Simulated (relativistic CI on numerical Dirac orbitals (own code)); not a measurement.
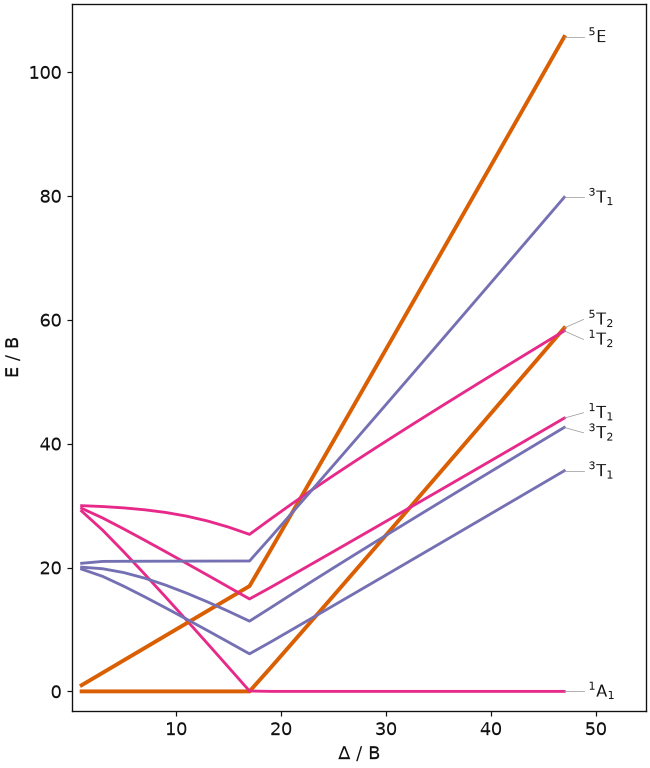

Term energies above the ground term against the cubic field splitting, with B = 340 cm⁻¹, C = 1,360 cm⁻¹. Parametric ligand-field model of a d shell (Racah B and C, crystal field, no spin-orbit coupling), computed by exact diagonalisation. Parity subscripts are left off.

Which d count and geometry does this diagram belong to?

d⁶ in an octahedral field (d⁴ in a tetrahedral field gives the same diagram). The ground state changes: ⁵T₂ from Δ/B = 1.00, then ¹A₁ from Δ/B = 19.0. This is a change of spin, from S = 2.0 to S = 0.0, between Δ/B = 17.0 and Δ/B = 19.0. At Δ/B = 17.0 the lowest spin-allowed transitions from ⁵T₂ go to ⁵E at 5,780 cm⁻¹ (1730 nm).
